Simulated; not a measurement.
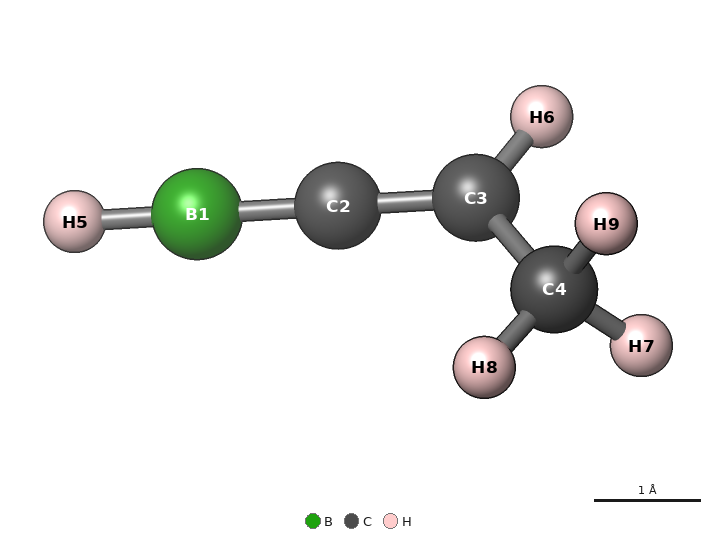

Orthographic view with a scale bar. Computed geometry: PBE-D4/def2-SVP optimisation. No frequency run is at hand to confirm it as a minimum.

Write Cartesian coordinates in Å in the frame of the picture: x to the right, y up, z towards the viewer, origin at the mean of the atomic positions.

```xyz
9
C3H5B
B   -2.25   0.27  -0.85
C   -0.92   0.35  -0.55
C    0.39   0.42  -0.26
C    1.13  -0.45   0.70
H   -3.42   0.20  -1.11
H    1.01   1.19  -0.77
H    1.96  -0.98   0.18
H    0.47  -1.19   1.19
H    1.63   0.18   1.48
```

Run time: the run behind this (9 atoms in its input) took 6 s of wall time on 2 threads of AMD EPYC 9B45. The host was shared, so the time is rough. The program was a development build.
